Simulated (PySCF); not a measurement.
**C4H5F3GeO (SMILES O=C/[C]([GeH3])=C/C(F)(F)F): density, localisation and related maps**

Input

```
{"job": {"kind": "uv", "xc": "CAM-B3LYP", "basis": "def2-SVPD", "nstates": 8, "ntriplets": 3}, "charge": 0, "multiplicity": 1}
O     -2.648818     0.945992    -0.698749
C     -1.645500     1.335891    -0.164812
C     -0.491974     0.449738     0.026710
Ge    -0.917441    -1.449016    -0.322971
C      0.715877     0.945842     0.275589
C      1.880379     0.015334     0.356747
F      1.881228    -0.863477    -0.668056
F      1.856353    -0.731080     1.475751
F      3.058873     0.640566     0.333326
H     -1.535199     2.378250     0.186913
H     -0.715384    -1.672700    -1.779090
H     -0.040284    -2.336452     0.485542
H     -2.337711    -1.655565     0.061219
H      0.938924     1.996204     0.409716
```

Run with:

```sh
OMP_NUM_THREADS=1 python probes_run.py task.json out
```

Geometry: GFN2-xTB.

These are results of PySCF, CAM-B3LYP/def2-SVPD, SCF density, gas phase, not measurements.

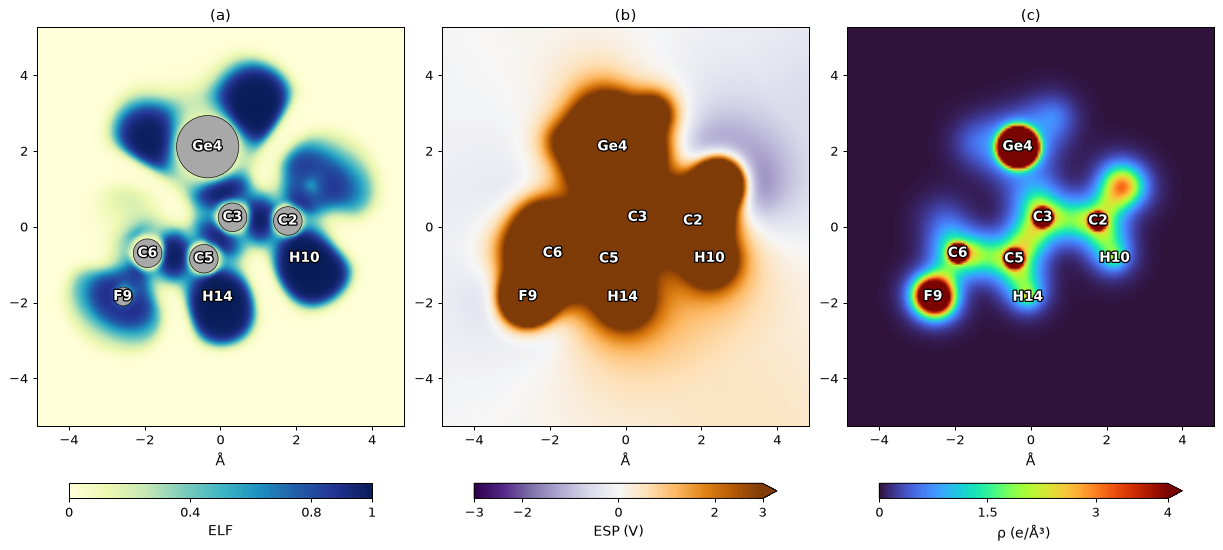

Figure 1. (a) electron localisation function; (b) molecular electrostatic potential; (c) total electron density on the plane of atoms C6, C5 and H14. Grey discs cover the atomic cores in the ELF map.

Q: Describe what can be read from this map.

A:
- Atoms in the plane: C, Ge, F and H.
- C–C (1.33 Å): ρ is about 2.3 e/Å³ halfway; the ELF peaks at about 0.95 between the atoms: a multiple bond.
- C–F (1.33 Å): ρ at the midpoint is about 2.4 e/Å³; the ELF peaks at about 0.85 between the atoms; a polar covalent bond.
- C–Ge (1.98 Å): ρ is about 0.85 e/Å³ halfway; the ELF peaks at about 0.95 in the valence shell of C, 0.7 Å from its nucleus, and is about 0.70 at the midpoint.
- C–H (1.08 Å): ρ is about 2 e/Å³ halfway; the ELF climbs to about 1 towards the hydrogen, as it does in any bond to H; an ordinary covalent bond to hydrogen.
- C–C (1.47 Å): the density is about 1.9 e/Å³ at the midpoint; the ELF peaks at about 0.95 between the atoms (localised, covalent bonding).
- The ELF also peaks beside F9 and O1, away from the bonds: lone-pair regions.
- In this plane, outside the dense part of the molecule, the potential is most negative (−1.4 V) near O1, which lies off the plane.

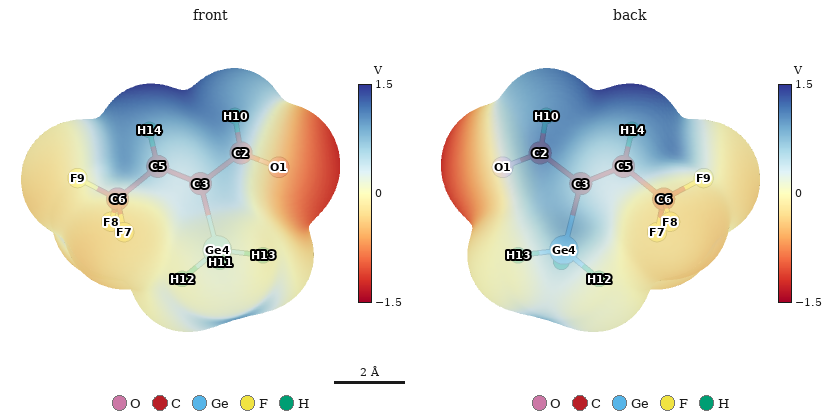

Figure 2. The electrostatic potential painted on the density surface at 0.001 e/bohr³, seen from the front and from behind; the colour scale runs from red (negative) to blue (positive).

Q: Which sites attract a positive test charge, and which a negative one?

A: A positive charge is drawn to the negative regions and a negative charge to the positive ones. The most negative region (about −1.2 V, or −28 kcal/mol for a unit charge) lies over O1, the most positive (about +1.5 V, or +35 kcal/mol for a unit charge) over H14. O1 is a likely acceptor of a hydrogen bond.

Q: How polar is the molecule by this calculation?

A: Its dipole moment is 1.82 D.

The TDDFT CAM-B3LYP/def2-SVPD run behind this (14 atoms in its input) needed 2.8 min (wall time) on one thread of Arm Neoverse N1, with a peak memory of 1.2 GiB. The host was shared with other jobs.
